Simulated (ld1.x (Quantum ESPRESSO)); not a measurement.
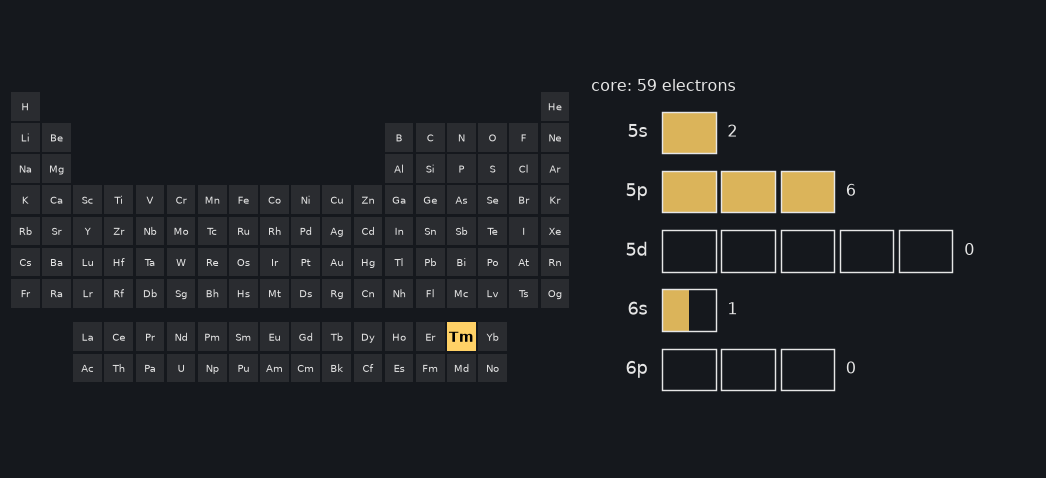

**Figure 1.** Left, the place of thulium in the periodic table; right, the valence shells of the reference configuration: a box for each of the 2l + 1 orbitals, shaded by the share of the shell that is filled, with the electron count at the right.

**Pseudopotential generation for Tm**

Thulium (Tm, Z = 69), core [Kr] 4d10 4f13, reference valence 5s2 5p6 5d0 6s1 6p0 (an ion of charge +1), valence charge 10. Computed at this level: PAW potential, PW91, scalar-relativistic, made with ld1.x (Quantum ESPRESSO) 7.5.

## Input
```
 &input
   title='Tm', zed=69., rel=1, dft='PW91', iswitch=3,
   config='[Xe] 4f13 5d0 6s1 6p0',
   nld=3, rlderiv=3.85, eminld=-6.0, emaxld=5.0, deld=0.02
 /
 &inputp
   pseudotype=3, lpaw=.true., tm=.true., lloc=-1, rcloc=1.90,
   nlcc=.true., new_core_ps=.true.,
   which_augfun='BESSEL', rmatch_augfun=1.50,
   file_pseudopw='Tm.UPF', file_wfcaegen='ae.wfc', file_wfcncgen='nc.wfc', file_beta='beta', file_chi='chi', file_wfcusgen='us.wfc'
 /
6
5S  1  0   2.00   0.00  1.60  2.70  0.0
6S  2  0   1.00   0.00  1.60  2.70  0.0
5P  2  1   6.00   0.00  2.45  2.70  0.0
6P  3  1   0.00   0.00  2.45  2.70  0.0
5D  3  2   0.00   0.00  2.75  3.55  0.0
5D  3  2   0.00   0.35  2.75  3.55  0.0
 &test
   configts(1)='5s2 5p6 5d0 6s1 6p0'
 /
```

## Input of the test run
```
 &input
   title='Tm', zed=69., rel=1, dft='PW91', iswitch=2,
   config='[Xe] 4f13 5d0 6s1 6p0'
 /
 &test
   file_pseudo='Tm.UPF', nconf=8,
   configts(1)='5s2 5p6 5d0 6s1 6p0',
   configts(2)='5s2 5p6 5d0 6s2 6p0',
   configts(3)='5s2 5p6 5d0 6s0 6p0',
   configts(4)='5s2 5p6 5d0 6s1.5 6p0',
   configts(5)='5s1 5p6 5d0 6s2 6p0',
   configts(6)='5s2 5p6 5d1 6s1 6p0',
   configts(7)='5s2 5p6 5d0 6s0 6p1',
   configts(8)='5s2 5p6 5d0 6s0 6p2'
 /
```

Hardware: 1 CPU thread, shared host.

Command:
```bash
ld1.x < Tm.in > Tm.out
```

## Log
```
     Program LD1 v.7.5
     --------------------------- All-electron run ----------------------------

     Tm
     scalar relativistic calculation

     atomic number is 69.00
     dft =PW91   lsd =0 sic =0 latt =0  beta=0.20 tr2=1.0E-14
     Exchange-correlation= PW91
                           (   1   4   2   2   0   0   0)
     mesh =1269 r(mesh) = 101.07810 a.u. xmin = -7.00 dx = 0.01250
     1 Ry =  13.60569312 eV, c = 137.03599908

     n l     nl                  e(Ry)          e(Ha)          e(eV)
     1 0     1S 1( 2.00)     -4358.7566     -2179.3783    -59303.9046
     2 0     2S 1( 2.00)      -735.7973      -367.8986    -10011.0322
     2 1     2P 1( 6.00)      -649.6923      -324.8462     -8839.5142
     3 0     3S 1( 2.00)      -165.7403       -82.8701     -2255.0114
     3 1     3P 1( 6.00)      -139.6718       -69.8359     -1900.3318
     4 0     4S 1( 2.00)       -33.0377       -16.5188      -449.5002
     4 1     4P 1( 6.00)       -24.4734       -12.2367      -332.9774
     3 2     3D 1(10.00)      -107.5002       -53.7501     -1462.6145
     5 0     5S 1( 2.00)        -4.4235        -2.2117       -60.1845
     5 1     5P 1( 6.00)        -2.4761        -1.2381       -33.6891
     4 2     4D 1(10.00)       -13.1052        -6.5526      -178.3053
     4 3     4F 1(13.00)        -0.7219        -0.3610        -9.8222
     5 2     5D 1( 0.00)        -0.4859        -0.2430        -6.6117
     6 0     6S 1( 1.00)        -0.6754        -0.3377        -9.1886
     6 1     6P 1( 0.00)        -0.4064        -0.2032        -5.5289

     final scf error:  4.3E-16 reached in  38 iterations

     Etot =  -27137.405149 Ry,  -13568.702574 Ha, -369223.206608 eV

     Ekin =   29500.537598 Ry,   14750.268799 Ha,  401375.261515 eV
     Encl =  -66668.564524 Ry,  -33334.282262 Ha, -907072.029866 eV
     Eh   =   10603.561405 Ry,    5301.780703 Ha,  144268.802488 eV
     Exc  =    -572.939627 Ry,    -286.469814 Ha,   -7795.240745 eV

     normalization and overlap integrals

     s(1S/1S) =  1.000000  <r> =   0.0200  <r2> =    0.0005  r(max) =   0.0126
     s(2S/2S) =  1.000000  <r> =   0.0849  <r2> =    0.0085  r(max) =   0.0718
     s(2P/2P) =  1.000000  <r> =   0.0754  <r2> =    0.0069  r(max) =   0.0588
     s(3S/3S) =  1.000000  <r> =   0.2209  <r2> =    0.0558  r(max) =   0.2026
     s(3P/3P) =  1.000000  <r> =   0.2203  <r2> =    0.0562  r(max) =   0.2001
     s(4S/4S) =  1.000000  <r> =   0.4978  <r2> =    0.2798  r(max) =   0.4623
     s(4P/4P) =  1.000000  <r> =   0.5284  <r2> =    0.3178  r(max) =   0.4860
     s(3D/3D) =  1.000000  <r> =   0.1998  <r2> =    0.0469  r(max) =   0.1638
     s(5S/5S) =  1.000000  <r> =   1.2300  <r2> =    1.7059  r(max) =   1.0952
     s(5P/5P) =  1.000000  <r> =   1.4699  <r2> =    2.4658  r(max) =   1.2566
     s(4D/4D) =  1.000000  <r> =   0.5717  <r2> =    0.3796  r(max) =   0.4983
     s(4F/4F) =  1.000000  <r> =   0.8054  <r2> =    0.9010  r(max) =   0.4983
     s(5D/5D) =  1.000000  <r> =   2.7983  <r2> =    9.5860  r(max) =   1.9707
     s(6S/6S) =  1.000000  <r> =   3.5830  <r2> =   14.5017  r(max) =   3.0907
     s(6P/6P) =  1.000000  <r> =   4.7524  <r2> =   25.4776  r(max) =   4.0690

     ------------------------ End of All-electron run ------------------------

     --------------------- Generating PAW atomic setup --------------------

      Generating local potential from pseudized AE potential:
      Matching radius rcloc =   1.9000

      Local pseudo, rcloc= 1.898 Estimated cut-off energy=     6.73 Ry

      Computing core charge for nlcc:

       r > 0.98 : true rho core
      Core charge pseudized with two Bessel functions
      Integrated core pseudo-charge :  25.46
      Wfc-us  5S rcutus= 2.694  Estimated cut-off energy=     8.14 Ry
      Wfc-us  6S rcutus= 2.694  Estimated cut-off energy=    16.63 Ry
      Wfc-us  5P rcutus= 2.694  Estimated cut-off energy=    12.02 Ry
      Wfc-us  6P rcutus= 2.694  Estimated cut-off energy=    22.67 Ry
      Wfc-us  5D rcutus= 3.546  Estimated cut-off energy=     9.21 Ry
      Wfc-us  5D rcutus= 3.546  Estimated cut-off energy=    16.95 Ry

     Required augmentation: BESSEL   radius:    1.500000
     Suggested rho cutoff for augmentation:  43.22 Ry

     Estimated PAW energy = -626.898937 Ryd

     The PAW screened D coefficients
    -1.02070     3.44337     0.00000     0.00000     0.00000     0.00000
     3.44337     4.44339     0.00000     0.00000     0.00000     0.00000
     0.00000     0.00000    -0.97539     0.93796     0.00000     0.00000
     0.00000     0.00000     0.93796     0.75138     0.00000     0.00000
     0.00000     0.00000     0.00000     0.00000    -0.19903     0.14724
     0.00000     0.00000     0.00000     0.00000     0.14724    -0.09676

     The PAW descreened D coefficients (US)
     4.25527    -0.58348     0.00000     0.00000     0.00000     0.00000
    -0.58348    -2.23890     0.00000     0.00000     0.00000     0.00000
     0.00000     0.00000     4.08225    -1.22989     0.00000     0.00000
     0.00000     0.00000    -1.22989    -2.68113     0.00000     0.00000
     0.00000     0.00000     0.00000     0.00000     3.13687    -0.38618
     0.00000     0.00000     0.00000     0.00000    -0.38618    -4.43848

     ------------------- End of pseudopotential generation -------------------

     --------------------------- All-electron run ----------------------------

     Tm
     scalar relativistic calculation

     atomic number is 69.00
     dft = SLA  PW   GGX  GGC   lsd =0 sic =0 latt =0  beta=0.20 tr2=1.0E-14
     Exchange-correlation=  SLA  PW   GGX  GGC
                           (   1   4   2   2   0   0   0)
     mesh =1269 r(mesh) = 101.07810 a.u. xmin = -7.00 dx = 0.01250
     1 Ry =  13.60569312 eV, c = 137.03599908

     n l     nl                  e(Ry)          e(Ha)          e(eV)
     1 0     1S 1( 2.00)     -4358.7566     -2179.3783    -59303.9046
     2 0     2S 1( 2.00)      -735.7973      -367.8986    -10011.0322
     2 1     2P 1( 6.00)      -649.6923      -324.8462     -8839.5142
     3 0     3S 1( 2.00)      -165.7403       -82.8701     -2255.0114
     3 1     3P 1( 6.00)      -139.6718       -69.8359     -1900.3318
     4 0     4S 1( 2.00)       -33.0377       -16.5188      -449.5002
     4 1     4P 1( 6.00)       -24.4734       -12.2367      -332.9774
     3 2     3D 1(10.00)      -107.5002       -53.7501     -1462.6145
     5 0     5S 1( 2.00)        -4.4235        -2.2117       -60.1845
     5 1     5P 1( 6.00)        -2.4761        -1.2381       -33.6891
     4 2     4D 1(10.00)       -13.1052        -6.5526      -178.3053
     4 3     4F 1(13.00)        -0.7219        -0.3610        -9.8222
     5 2     5D 1( 0.00)        -0.4859        -0.2430        -6.6117
     6 0     6S 1( 1.00)        -0.6754        -0.3377        -9.1886
     6 1     6P 1( 0.00)        -0.4064        -0.2032        -5.5289

     final scf error:  4.3E-16 reached in  38 iterations

     Etot =  -27137.405149 Ry,  -13568.702574 Ha, -369223.206608 eV

     Ekin =   29500.537598 Ry,   14750.268799 Ha,  401375.261515 eV
     Encl =  -66668.564524 Ry,  -33334.282262 Ha, -907072.029866 eV
     Eh   =   10603.561405 Ry,    5301.780703 Ha,  144268.802488 eV
     Exc  =    -572.939627 Ry,    -286.469814 Ha,   -7795.240745 eV

     normalization and overlap integrals

     s(1S/1S) =  1.000000  <r> =   0.0200  <r2> =    0.0005  r(max) =   0.0126
     s(2S/2S) =  1.000000  <r> =   0.0849  <r2> =    0.0085  r(max) =   0.0718
     s(2P/2P) =  1.000000  <r> =   0.0754  <r2> =    0.0069  r(max) =   0.0588
     s(3S/3S) =  1.000000  <r> =   0.2209  <r2> =    0.0558  r(max) =   0.2026
     s(3P/3P) =  1.000000  <r> =   0.2203  <r2> =    0.0562  r(max) =   0.2001
     s(4S/4S) =  1.000000  <r> =   0.4978  <r2> =    0.2798  r(max) =   0.4623
     s(4P/4P) =  1.000000  <r> =   0.5284  <r2> =    0.3178  r(max) =   0.4860
     s(3D/3D) =  1.000000  <r> =   0.1998  <r2> =    0.0469  r(max) =   0.1638
     s(5S/5S) =  1.000000  <r> =   1.2300  <r2> =    1.7059  r(max) =   1.0952
     s(5P/5P) =  1.000000  <r> =   1.4699  <r2> =    2.4658  r(max) =   1.2566
     s(4D/4D) =  1.000000  <r> =   0.5717  <r2> =    0.3796  r(max) =   0.4983
     s(4F/4F) =  1.000000  <r> =   0.8054  <r2> =    0.9010  r(max) =   0.4983
     s(5D/5D) =  1.000000  <r> =   2.7983  <r2> =    9.5860  r(max) =   1.9707
     s(6S/6S) =  1.000000  <r> =   3.5830  <r2> =   14.5017  r(max) =   3.0907
     s(6P/6P) =  1.000000  <r> =   4.7524  <r2> =   25.4776  r(max) =   4.0690

     ------------------------ End of All-electron run ------------------------

     Computing logarithmic derivative in   3.84650
     Computing logarithmic derivative in   3.84650
     Computing the partial wave expansion
     R is outside the sphere for l=    0 j= 0.00
     R is outside the sphere for l=    0 j= 0.00
     R is outside the sphere for l=    1 j= 0.00
     R is outside the sphere for l=    1 j= 0.00
     R is outside the sphere for l=    2 j= 0.00
     R is outside the sphere for l=    2 j= 0.00

     ---------------------- Testing the pseudopotential ----------------------

     Tm
     scalar relativistic calculation

     atomic number is 69.00   valence charge is 10.00
     dft = SLA  PW   GGX  GGC   lsd =0 sic =0 latt =0  beta=0.20 tr2=1.0E-14
     mesh =1269 r(mesh) = 101.07810 xmin = -7.00 dx = 0.01250

     n l     nl             e AE (Ry)        e PS (Ry)    De AE-PS (Ry)
     1 0     5S   1( 2.00)       -4.42348       -4.42346       -0.00002
     2 1     5P   1( 6.00)       -2.47610       -2.47608       -0.00002
     3 2     5D   1( 0.00)       -0.48595       -0.48594       -0.00001
     2 0     6S   1( 1.00)       -0.67535       -0.67535       -0.00000
     3 1     6P   1( 0.00)       -0.40637       -0.40636       -0.00000

     eps = 2.0E-15  iter =  8

     Etot =  -27137.405149 Ry,  -13568.702574 Ha, -369223.206608 eV
     Etotps =  -626.898933 Ry,    -313.449466 Ha,   -8529.394496 eV

     Ekin =     151.999849 Ry,      75.999924 Ha,    2068.063296 eV
     Encl =    -252.208637 Ry,    -126.104319 Ha,   -3431.473324 eV
     Ehrt =      46.249533 Ry,      23.124767 Ha,     629.256957 eV
     Ecxc =    -572.939677 Ry,    -286.469839 Ha,   -7795.241426 eV
     (Ecc =     -75.455713 Ry,     -37.727856 Ha,   -1026.627271 eV)

     ---------------------- End of pseudopotential test ----------------------
```

## Output of the test run (extracts)
```
     ---------------------- Testing the pseudopotential ----------------------

     Tm
     scalar relativistic calculation

     atomic number is 69.00   valence charge is 10.00
     dft =SLA  PW   GGX  GGC   lsd =0 sic =0 latt =0  beta=0.20 tr2=1.0E-14
     mesh =1269 r(mesh) = 101.07810 xmin = -7.00 dx = 0.01250

     n l     nl             e AE (Ry)        e PS (Ry)    De AE-PS (Ry)
     1 0     5S   1( 2.00)       -4.42348       -4.42346       -0.00002
     2 1     5P   1( 6.00)       -2.47610       -2.47608       -0.00002
     3 2     5D   1( 0.00)       -0.48595       -0.48594       -0.00001
     2 0     6S   1( 1.00)       -0.67535       -0.67535       -0.00000
     3 1     6P   1( 0.00)       -0.40637       -0.40636       -0.00000

     eps = 2.9E-15  iter =  8

     Etot =  -27137.405149 Ry,  -13568.702575 Ha, -369223.206613 eV
     Etotps =  -626.898933 Ry,    -313.449466 Ha,   -8529.394495 eV

     Ekin =     151.999849 Ry,      75.999924 Ha,    2068.063298 eV
     Encl =    -252.208637 Ry,    -126.104319 Ha,   -3431.473324 eV
     Ehrt =      46.249533 Ry,      23.124767 Ha,     629.256957 eV
     Ecxc =    -572.939677 Ry,    -286.469839 Ha,   -7795.241426 eV
     (Ecc =     -75.455713 Ry,     -37.727856 Ha,   -1026.627271 eV)

     ---------------------- End of pseudopotential test ----------------------
```

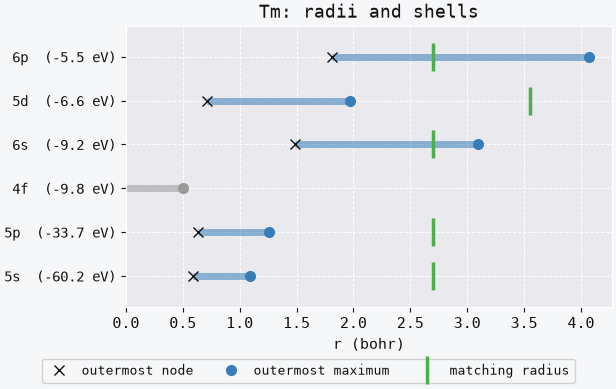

**Figure 2.** Outer shells of the all-electron reference atom: each bar runs from the outermost node (or the nucleus) to the outermost maximum of u(r); the tick is the radius chosen for the pseudo-wave. Shells without a tick have no pseudo-wave of their own. Levels, nodes and maxima are from ld1.x, scalar-relativistic.

- Radii against the shells: 5s: 2.70 bohr, outside the maximum; 5p: 2.70 bohr, outside the maximum; 6s: 2.70 bohr, between node and maximum; 5d: 3.55 bohr, outside the maximum; 6p: 2.70 bohr, between node and maximum. The s, p and d channels couldn't be tested for ghost states or cutoffs, since the overlap operator isn't positive definite there.

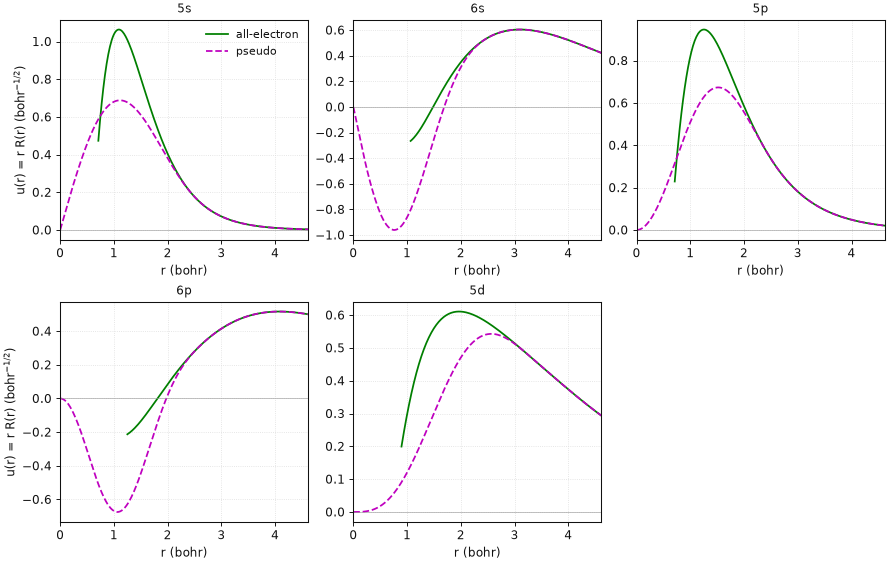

**Figure 3.** Pseudo-waves (dashed) against the all-electron radial functions (solid). The innermost oscillations of some all-electron curves aren't drawn. Reference configuration 5s2 5p6 5d0 6s1 6p0.

- Matching radii: 5s at 2.70 bohr; 6s at 2.70 bohr; 5p at 2.70 bohr; 6p at 2.70 bohr; 5d at 3.55 bohr. The curves merge smoothly, so the plot gives these only roughly.
- Nodes of the pseudo-waves: 5s has no node; 6s has a node at about 1.7 bohr; 5p has no node; 6p has a node at about 2.0 bohr; 5d has no node. A node in 6s and 6p is allowed, since a lower shell of the same l is also in the valence. The potential isn't sound: its overlap operator has a negative eigenvalue, -9.7.

## Key numbers

- outcome: generated, but the overlap operator is not positive, so unusable
- configuration tests: test run stopped at test 1 of 7 (negative rho)
- lowest eigenvalue of the overlap operator S in a Bessel basis (separate test): -9.7 (d channel); it is negative, so in a basis up to 400 Ry S is not positive definite
- wall time: 2.1 s

## Notes

The s, p and d channels couldn't be tested for ghost states or cutoffs, since the overlap operator isn't positive definite there. The open f shell is frozen into the core, so the potential fits one valence alone and carries no f magnetism.
